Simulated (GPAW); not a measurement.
# Work function of 1T-PbCl2 monolayer at several levels

How far do functional and basis move the work function of 1T-PbCl2 monolayer? Where a layer proves gapped, the work function hangs on where the smearing puts the Fermi level, and the band edges take its place.

Program: GPAW 26.7.0. Level of theory: GPAW, PAW setups; layer in a repeated cell with vacuum, relaxation of atoms and in-plane cell, in the first sound run; inputs show where later runs differ. Results are calculated unless marked as measured.

## Step 1: The structure

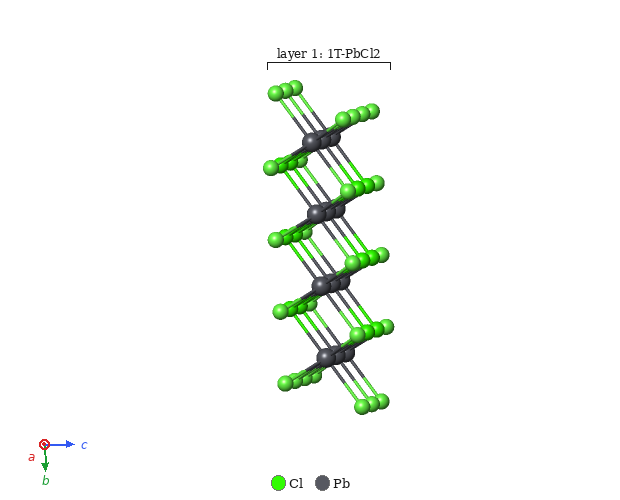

Start, viewed from the side, with the c axis across the page; chlorine green, lead dark grey. 2×3×1 cells are drawn. Some periodic images of atoms are drawn too.

The cell holds 3 atoms: 2 Cl and 1 Pb. Its edges and angles: a = 3.375 Å, b = 3.375 Å, c = 20.894 Å, α = 90.0°, β = 90.0°, γ = 120.0°. Vacuum lies along c.

## Step 2: Relaxing the atoms

The atoms are relaxed first, since the surface dipole, and with it the work function, follows the positions of the outer layers.

File run.py:

```python
import json
import numpy as np
from ase import Atoms
from ase.filters import FrechetCellFilter
from ase.optimize import BFGS
from gpaw import GPAW, PW

slab = Atoms(
    ['Cl', 'Pb', 'Cl'],
    positions=[
        [1.68732, 0.97418, 9.00000],
        [0.00000, 0.00000, 10.44716],
        [-0.00000, 1.94835, 11.89431]],
    cell=[[3.37464, 0.0, 0.0], [-1.68732, 2.92253, 0.0], [0.0, 0.0, 20.8943]],
    pbc=[True, True, True])

slab.calc = GPAW(mode=PW(600), xc='PBE', kpts={'size': (9, 9, 1), 'gamma': True},
                 occupations={'name': 'fermi-dirac', 'width': 0.05}, nbands='200%',
                 convergence={'density': 1e-05}, maxiter=200,
                 symmetry={'tolerance': 1e-3}, txt='slab.txt')
result = {}
# The in-plane cell is free; stress needs a cell that repeats along all three vectors
path = []
opt = BFGS(FrechetCellFilter(slab, mask=[1, 1, 0, 0, 0, 1]), maxstep=0.2)
opt.attach(lambda: path.append((slab.get_potential_energy(), slab.positions.tolist(), slab.get_forces().tolist())))
result['relaxed'] = bool(opt.run(fmax=0.02, steps=45))
result['path'] = path
result['cell'] = slab.cell.tolist()
print('in-plane lattice', slab.cell.cellpar().round(4)[[0, 1, 5]])
energy = slab.get_potential_energy()
fermi = slab.calc.get_fermi_level()
v = slab.calc.get_electrostatic_potential().mean((0, 1)) - fermi
n = slab.calc.get_pseudo_density().mean((0, 1))
L = slab.cell[2, 2]
z = np.arange(len(v)) * L / len(v)
low, high = slab.positions[:, 2].min(), slab.positions[:, 2].max()
below, above = np.interp([low - 6.8, high + 6.8], z, v)
slopes = [np.interp(x, z, np.gradient(v, z)) for x in (low - 6.8, high + 6.8)]
eps = np.array([[slab.calc.get_eigenvalues(k, s) for k in range(len(slab.calc.get_ibz_k_points()))]
                for s in range(slab.calc.get_number_of_spins())]) - fermi
top, bottom = eps[eps < 0].max(), eps[eps > 0].min()
dipole = slab.get_dipole_moment()[2]
print(f'energy {energy:.4f} eV, Fermi level {fermi:.4f} eV, dipole {dipole:.5f} e A')
print(f'potential 6.8 A off the faces, from the Fermi level: lower {below:.4f} eV, upper {above:.4f} eV')
print(f'slope of the potential there: lower {slopes[0]:.5f}, upper {slopes[1]:.5f} eV/A')
print(f'nearest levels on the mesh: {top:.4f} and {bottom:.4f} eV')
print('magnetic moment', round(slab.get_magnetic_moment(), 3))
result.update(energy=energy, fermi=fermi, dipole=dipole, below=below, above=above, slopes=slopes, edges=[top, bottom],
              z=z.tolist(), v=v.tolist(), n=n.tolist(), positions=slab.positions.tolist(),
              forces=slab.get_forces(apply_constraint=False).tolist(), moments=slab.get_magnetic_moments().tolist())
json.dump(result, open('result.json', 'w'))
```

On the command line:

```bash
$ OMP_NUM_THREADS=1 OPENBLAS_NUM_THREADS=1 python run.py
```

What it wrote:

```text
Step          Energy          fmax
BFGS:    0       -5.103892        8.278622
BFGS:    1       -7.914359        5.204711
BFGS:    2      -10.061457        2.082201
BFGS:    3      -10.476102        1.004513
BFGS:    4      -10.569894        0.495068
BFGS:    5      -10.590828        0.501627
BFGS:    6      -10.614012        0.588099
BFGS:    7      -10.659587        0.640111
BFGS:    8      -10.723196        0.579446
BFGS:    9      -10.790828        0.376781
BFGS:   10      -10.829842        0.125685
BFGS:   11      -10.832999        0.006623
in-plane lattice [  4.3858   4.3858 120.    ]
energy -10.8330 eV, Fermi level -3.9000 eV, dipole 0.00017 e A
potential 6.8 A off the faces, from the Fermi level: lower 6.2484 eV, upper 6.2480 eV
slope of the potential there: lower 0.00009, upper 0.00008 eV/A
nearest levels on the mesh: -1.0850 and 1.9488 eV
magnetic moment 0.0
```

Elapsed: 13 min, on 1 thread of Arm Neoverse V1, shared host; peak memory 0.5 GiB.

This step gave:

```
dipole along the normal                    : 1.68e-4 e·Å
levels nearest the Fermi level on the mesh : -1.085, 1.949 eV from the Fermi level
```

The electrostatic potential energy of an electron (without an applied field's), less the Fermi level, planar mean by z:

| z (Å) | electrostatic potential energy of an electron (without an applied field's), less the Fermi level, planar mean (eV) |
| --- | --- |
| 0 | 6.25 |
| 2 | 6.25 |
| 4 | 6.25 |
| 6 | 6.25 |
| 8 | 5.06 |
| 10 | -6.12 |
| 12 | -7.15 |
| 14 | 6.22 |
| 16 | 6.25 |
| 18 | 6.25 |
| 20 | 6.25 |

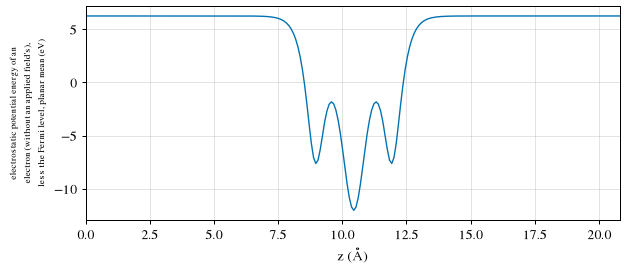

Electrostatic potential energy of an electron (without an applied field's), less the Fermi level, planar mean against z.

Pseudo valence density, planar mean against z:

```csv
z (Å),"pseudo valence density, planar mean (e/Å³)"
4,0
6,1.0e-4
8,0.0721
10,0.428
12,0.280
14,0.00190
16,3.0e-6
```

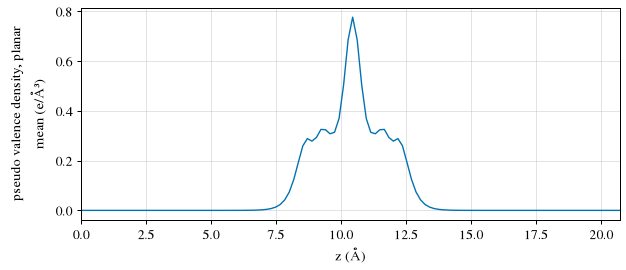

Pseudo valence density, planar mean against z.

The relaxation lowered the energy of the cell by 5.73 eV (energies extrapolated to zero smearing; the optimiser's log prints free energies). The largest force left on a free atom is 3.9e-4 eV/Å.

## Step 3: The slab's potential

The work function is the vacuum plateau of the electrostatic potential less the Fermi level; a dipole layer lets the two faces have plateaus of their own.

This step: GPAW, PAW setups; slab in vacuum (GPAW 26.7.0).

The cell differs from the one that the last finished run ended in (c 20.894 → 20.984 Å).

run.py: that of step 2 with these lines changed.

```diff
@@ -3,4 +3,2 @@
 from ase import Atoms
-from ase.filters import FrechetCellFilter
-from ase.optimize import BFGS
 from gpaw import GPAW, PW
@@ -10,21 +8,14 @@
     positions=[
-        [1.68732, 0.97418, 9.00000],
-        [0.00000, 0.00000, 10.44716],
-        [-0.00000, 1.94835, 11.89431]],
-    cell=[[3.37464, 0.0, 0.0], [-1.68732, 2.92253, 0.0], [0.0, 0.0, 20.8943]],
-    pbc=[True, True, True])
+        [2.19292, 1.26609, 9.00000],
+        [-0.00000, 0.00000, 10.49182],
+        [0.00000, 2.53216, 11.98363]],
+    cell=[[4.38583, -0.0, 0.0], [-2.19292, 3.79825, 0.0], [0.0, 0.0, 20.9836]],
+    pbc=[True, True, False])
 
-slab.calc = GPAW(mode=PW(600), xc='PBE', kpts={'size': (9, 9, 1), 'gamma': True},
+slab.calc = GPAW(mode=PW(400), xc='PBE', kpts={'size': (9, 9, 1), 'gamma': True},
                  occupations={'name': 'fermi-dirac', 'width': 0.05}, nbands='200%',
                  convergence={'density': 1e-05}, maxiter=200,
+                 poissonsolver={'dipolelayer': 'xy'},
                  symmetry={'tolerance': 1e-3}, txt='slab.txt')
 result = {}
-# The in-plane cell is free; stress needs a cell that repeats along all three vectors
-path = []
-opt = BFGS(FrechetCellFilter(slab, mask=[1, 1, 0, 0, 0, 1]), maxstep=0.2)
-opt.attach(lambda: path.append((slab.get_potential_energy(), slab.positions.tolist(), slab.get_forces().tolist())))
-result['relaxed'] = bool(opt.run(fmax=0.02, steps=45))
-result['path'] = path
-result['cell'] = slab.cell.tolist()
-print('in-plane lattice', slab.cell.cellpar().round(4)[[0, 1, 5]])
 energy = slab.get_potential_energy()
```

What it wrote:

```text
energy -10.6956 eV, Fermi level -3.0918 eV, dipole 0.00033 e A
potential 6.8 A off the faces, from the Fermi level: lower 5.4326 eV, upper 5.4283 eV
slope of the potential there: lower 0.00002, upper -0.00002 eV/A
nearest levels on the mesh: -1.9055 and 1.1320 eV
magnetic moment 0.0
```

Run time: 40 s. Hardware: 1 thread; peak memory 0.24 GiB.

This step gave:

| Property | Result |
| --- | --- |
| dipole along the normal | 3.26e-4 e·Å |
| levels nearest the Fermi level on the mesh | -1.906, 1.132 eV from the Fermi level |
| upper work function | 5.428 eV |
| lower work function | 5.433 eV |
| upper ionisation energy | 7.334 eV |

The electrostatic potential energy of an electron (without an applied field's), less the Fermi level, planar mean by z:

```csv
z (Å),"electrostatic potential energy of an electron (without an applied field's), less the Fermi level, planar mean (eV)"
0,5.43
2,5.43
4,5.43
6,5.43
8,4.40
10,-6.18
12,-8.31
14,5.39
16,5.43
18,5.43
20,5.43
```

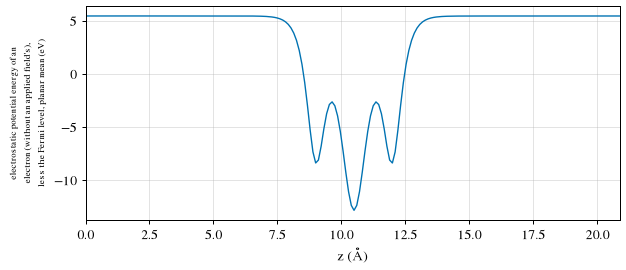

Electrostatic potential energy of an electron (without an applied field's), less the Fermi level, planar mean, plotted against z.

The pseudo valence density, planar mean by z:

```
z (Å)  pseudo valence density, planar mean (e/Å³)
    4                                           0
    6                                      8.6e-5
    8                                      0.0654
   10                                       0.400
   12                                       0.279
   14                                     0.00224
   16                                      3.8e-6
```

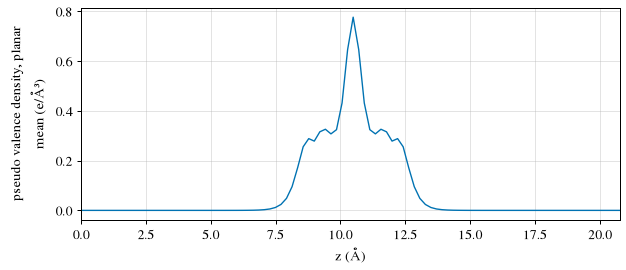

Pseudo valence density, planar mean, plotted against z.

The layer is gapped, so the Fermi level lies somewhere inside the gap, set by smearing and numerics, and these work functions are no property of the material; the band edges below the vacuum level are. The potential is flat to 2.1e-5 eV/Å where it is read, so the vacuum is wide enough.

## Step 4: OptPBE vdW: xc = "optPBE-vdW"

The same geometry under optPBE-vdW, to see how far the functional moves the levels against the vacuum (the van der Waals functionals take revPBE setups).

run.py: that of step 3 with these lines changed.

```diff
@@ -14,3 +14,3 @@
 
-slab.calc = GPAW(mode=PW(400), xc='PBE', kpts={'size': (9, 9, 1), 'gamma': True},
+slab.calc = GPAW(mode=PW(400), xc='optPBE-vdW', kpts={'size': (9, 9, 1), 'gamma': True},
                  occupations={'name': 'fermi-dirac', 'width': 0.05}, nbands='200%',
```

What it wrote:

```text
energy -37.4545 eV, Fermi level -3.1480 eV, dipole 0.00032 e A
potential 6.8 A off the faces, from the Fermi level: lower 5.5229 eV, upper 5.5187 eV
slope of the potential there: lower 0.00002, upper -0.00002 eV/A
nearest levels on the mesh: -2.0200 and 1.0359 eV
magnetic moment 0.0
```

Run time: 54 s. Hardware: 1 thread; peak memory 0.46 GiB.

This step gave:

```
dipole along the normal                    : 3.24e-4 e·Å
levels nearest the Fermi level on the mesh : -2.020, 1.036 eV from the Fermi level
upper work function                        : 5.519 eV
lower work function                        : 5.523 eV
upper ionisation energy                    : 7.539 eV
```

The electrostatic potential energy of an electron (without an applied field's), less the Fermi level, planar mean by z:

| z (Å) | electrostatic potential energy of an electron (without an applied field's), less the Fermi level, planar mean (eV) |
| --- | --- |
| 0 | 5.52 |
| 2 | 5.52 |
| 4 | 5.52 |
| 6 | 5.52 |
| 8 | 4.44 |
| 10 | -6.28 |
| 12 | -8.34 |
| 14 | 5.48 |
| 16 | 5.52 |
| 18 | 5.52 |
| 20 | 5.52 |

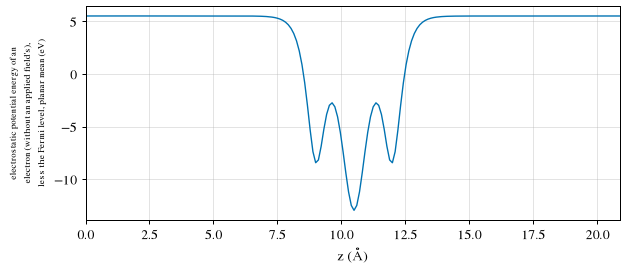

Electrostatic potential energy of an electron (without an applied field's), less the Fermi level, planar mean against z.

Pseudo valence density, planar mean against z:

| z (Å) | pseudo valence density, planar mean (e/Å³) |
| --- | --- |
| 4 | 0 |
| 6 | 1.1e-4 |
| 8 | 0.0655 |
| 10 | 0.399 |
| 12 | 0.279 |
| 14 | 0.00243 |
| 16 | 4.7e-6 |

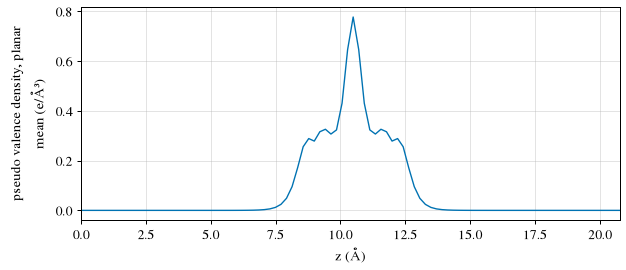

Pseudo valence density, planar mean against z.

Force by atom:

```csv
atom,x (eV/Å),y (eV/Å),z (eV/Å),size
Cl1,0.000,0.000,-0.114,0.114
Pb2,0.000,0.000,0.000,0.000
Cl3,0.000,0.000,0.114,0.114
```

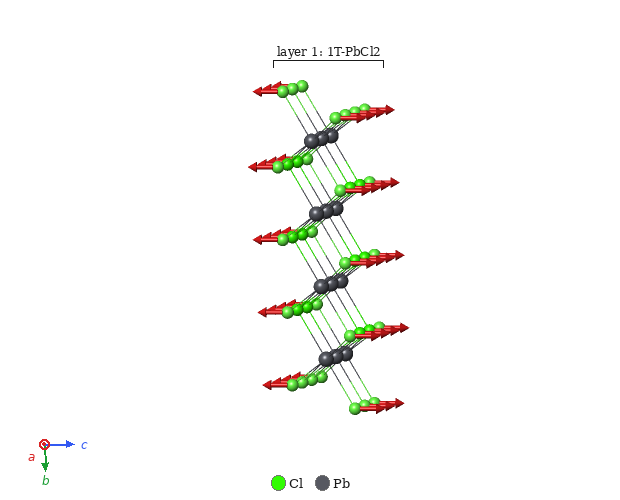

Force as arrows, the longest 0.114 eV/Å. 2×3×1 cells are drawn. Some periodic images of atoms are drawn too.

The highest filled level lies 2.02 eV under the Fermi level, so the ionisation energy from the upper face is 5.519 + 2.02 = 7.539 eV, against 7.334 eV in the base run.

## Step 5: Self-consistent run: xc = "LDA"

The same geometry under LDA, to see how far the functional moves the levels against the vacuum.

run.py: that of step 4 with these lines changed.

```diff
@@ -14,3 +14,3 @@
 
-slab.calc = GPAW(mode=PW(400), xc='optPBE-vdW', kpts={'size': (9, 9, 1), 'gamma': True},
+slab.calc = GPAW(mode=PW(400), xc='LDA', kpts={'size': (9, 9, 1), 'gamma': True},
                  occupations={'name': 'fermi-dirac', 'width': 0.05}, nbands='200%',
```

What it wrote:

```text
energy -11.8416 eV, Fermi level -3.3923 eV, dipole 0.00033 e A
potential 6.8 A off the faces, from the Fermi level: lower 5.7173 eV, upper 5.7130 eV
slope of the potential there: lower 0.00002, upper -0.00002 eV/A
nearest levels on the mesh: -1.8362 and 0.9664 eV
magnetic moment 0.0
```

Run time: 38 s. Hardware: 1 thread; peak memory 0.23 GiB.

Numbers from this step:

| Property | Result |
| --- | --- |
| dipole along the normal | 3.27e-4 e·Å |
| levels nearest the Fermi level on the mesh | -1.836, 0.9664 eV from the Fermi level |
| upper work function | 5.713 eV |
| lower work function | 5.717 eV |
| upper ionisation energy | 7.549 eV |

The highest filled level lies 1.84 eV under the Fermi level, so the ionisation energy from the upper face is 5.713 + 1.84 = 7.549 eV, against 7.334 eV in the base run.

## Step 6: Self-consistent run: xc = "RPBE"

The same geometry under RPBE, to see how far the functional moves the levels against the vacuum.

run.py: that of step 5 with these lines changed.

```diff
@@ -14,3 +14,3 @@
 
-slab.calc = GPAW(mode=PW(400), xc='LDA', kpts={'size': (9, 9, 1), 'gamma': True},
+slab.calc = GPAW(mode=PW(400), xc='RPBE', kpts={'size': (9, 9, 1), 'gamma': True},
                  occupations={'name': 'fermi-dirac', 'width': 0.05}, nbands='200%',
```

What it wrote:

```text
energy -10.0694 eV, Fermi level -2.9691 eV, dipole 0.00033 e A
potential 6.8 A off the faces, from the Fermi level: lower 5.3197 eV, upper 5.3154 eV
slope of the potential there: lower 0.00002, upper -0.00002 eV/A
nearest levels on the mesh: -1.9479 and 1.2402 eV
magnetic moment 0.0
```

Wall time 42 s (1 thread); peak memory 0.24 GiB.

This step gave:

```yaml
dipole_along_the_normal: 3.25e-4 e·Å
levels_nearest_the_fermi_level_on_the_mesh: -1.948, 1.240 eV from the Fermi level
upper_work_function: 5.315 eV
lower_work_function: 5.320 eV
upper_ionisation_energy: 7.263 eV
```

The highest filled level lies 1.95 eV under the Fermi level, so the ionisation energy from the upper face is 5.315 + 1.95 = 7.263 eV, against 7.334 eV in the base run.

## Step 7: Self-consistent run: xc = "revPBE"

The same geometry under revPBE, to see how far the functional moves the levels against the vacuum.

run.py: that of step 6 with these lines changed.

```diff
@@ -14,3 +14,3 @@
 
-slab.calc = GPAW(mode=PW(400), xc='RPBE', kpts={'size': (9, 9, 1), 'gamma': True},
+slab.calc = GPAW(mode=PW(400), xc='revPBE', kpts={'size': (9, 9, 1), 'gamma': True},
                  occupations={'name': 'fermi-dirac', 'width': 0.05}, nbands='200%',
```

What it wrote:

```text
energy -10.1016 eV, Fermi level -2.9822 eV, dipole 0.00033 e A
potential 6.8 A off the faces, from the Fermi level: lower 5.3243 eV, upper 5.3200 eV
slope of the potential there: lower 0.00002, upper -0.00002 eV/A
nearest levels on the mesh: -1.9336 and 1.2319 eV
magnetic moment 0.0
```

Elapsed: 41 s, on 1 thread; peak memory 0.24 GiB.

This step gave:

```
levels nearest the Fermi level on the mesh : -1.934, 1.232 eV from the Fermi level
upper work function                        : 5.320 eV
lower work function                        : 5.324 eV
upper ionisation energy                    : 7.254 eV
```

Electrostatic potential energy of an electron (without an applied field's), less the Fermi level, planar mean against z:

```csv
z (Å),"electrostatic potential energy of an electron (without an applied field's), less the Fermi level, planar mean (eV)"
0,5.32
2,5.32
4,5.32
6,5.32
8,4.29
10,-6.31
12,-8.42
14,5.28
16,5.32
18,5.32
20,5.32
```

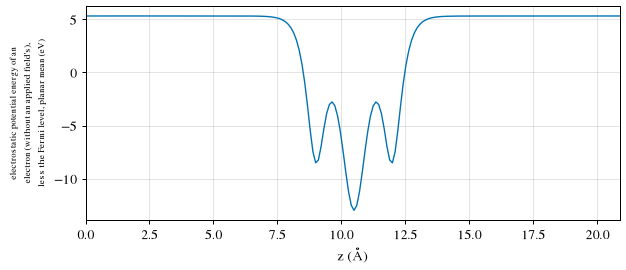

Electrostatic potential energy of an electron (without an applied field's), less the Fermi level, planar mean, plotted against z.

The highest filled level lies 1.93 eV under the Fermi level, so the ionisation energy from the upper face is 5.320 + 1.93 = 7.254 eV, against 7.334 eV in the base run.

## Step 8: Self-consistent run: xc = "vdW-DF2"

The same geometry under vdW-DF2, to see how far the functional moves the levels against the vacuum (the van der Waals functionals take revPBE setups).

run.py: that of step 7 with these lines changed.

```diff
@@ -14,3 +14,3 @@
 
-slab.calc = GPAW(mode=PW(400), xc='revPBE', kpts={'size': (9, 9, 1), 'gamma': True},
+slab.calc = GPAW(mode=PW(400), xc='vdW-DF2', kpts={'size': (9, 9, 1), 'gamma': True},
                  occupations={'name': 'fermi-dirac', 'width': 0.05}, nbands='200%',
```

What it wrote:

```text
energy -237.6521 eV, Fermi level -3.3409 eV, dipole 0.00032 e A
potential 6.8 A off the faces, from the Fermi level: lower 5.7433 eV, upper 5.7391 eV
slope of the potential there: lower 0.00002, upper -0.00002 eV/A
nearest levels on the mesh: -1.9855 and 0.9542 eV
magnetic moment 0.0
```

It took 55 s on 1 thread; peak memory 0.46 GiB.

Numbers from this step:

| Property | Result |
| --- | --- |
| dipole along the normal | 3.24e-4 e·Å |
| levels nearest the Fermi level on the mesh | -1.986, 0.9542 eV from the Fermi level |
| upper work function | 5.739 eV |
| lower work function | 5.743 eV |
| upper ionisation energy | 7.725 eV |

The highest filled level lies 1.99 eV under the Fermi level, so the ionisation energy from the upper face is 5.739 + 1.99 = 7.725 eV, against 7.334 eV in the base run.

## Step 9: Real-space grid: mode = "fd"

A real-space grid is a second complete basis, so it checks the plane-wave result.

run.py: that of step 8 with these lines changed.

```diff
@@ -3,3 +3,3 @@
 from ase import Atoms
-from gpaw import GPAW, PW
+from gpaw import GPAW
 
@@ -14,3 +14,3 @@
 
-slab.calc = GPAW(mode=PW(400), xc='vdW-DF2', kpts={'size': (9, 9, 1), 'gamma': True},
+slab.calc = GPAW(mode='fd', h=0.18, xc='PBE', kpts={'size': (9, 9, 1), 'gamma': True},
                  occupations={'name': 'fermi-dirac', 'width': 0.05}, nbands='200%',
```

What it wrote:

```text
energy -10.7914 eV, Fermi level -5.2851 eV, dipole 0.00029 e A
potential 6.8 A off the faces, from the Fermi level: lower 5.2872 eV, upper 5.2830 eV
slope of the potential there: lower -0.00000, upper 0.00000 eV/A
nearest levels on the mesh: -2.0490 and 0.9858 eV
magnetic moment 0.0
```

It took 2.1 min on 1 thread; peak memory 0.59 GiB.

This step gave:

| Property | Result |
| --- | --- |
| dipole along the normal | 2.86e-4 e·Å |
| levels nearest the Fermi level on the mesh | -2.049, 0.9858 eV from the Fermi level |
| upper work function | 5.283 eV |
| lower work function | 5.287 eV |
| upper ionisation energy | 7.332 eV |

Electrostatic potential energy of an electron (without an applied field's), less the Fermi level, planar mean against z:

| z (Å) | electrostatic potential energy of an electron (without an applied field's), less the Fermi level, planar mean (eV) |
| --- | --- |
| 0 | 5.29 |
| 2 | 5.29 |
| 4 | 5.29 |
| 6 | 5.29 |
| 8 | 4.25 |
| 10 | -6.32 |
| 12 | -8.40 |
| 14 | 5.25 |
| 16 | 5.28 |
| 18 | 5.28 |
| 20 | 5.28 |

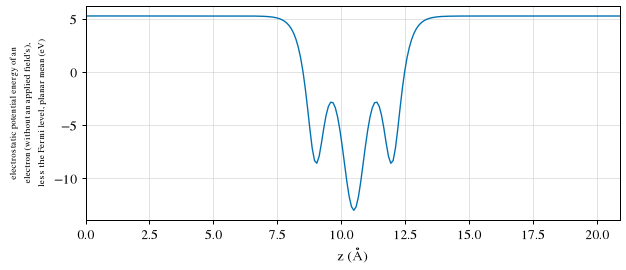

Electrostatic potential energy of an electron (without an applied field's), less the Fermi level, planar mean against z.

The highest filled level lies 2.05 eV under the Fermi level, so the ionisation energy from the upper face is 5.283 + 2.05 = 7.332 eV, against 7.334 eV in the base run.

(Part 1 of 2 ends here.)

[Logs are printed without paths, hosts, clocks, repeated set-up lines and the standing remarks that a program may print on its own settings, such as how far it seeks lower states.]

[Hosts, paths, dates, database ids (printed as entryN), source tags and the programs' standing remarks are cut or masked in the printed files.]
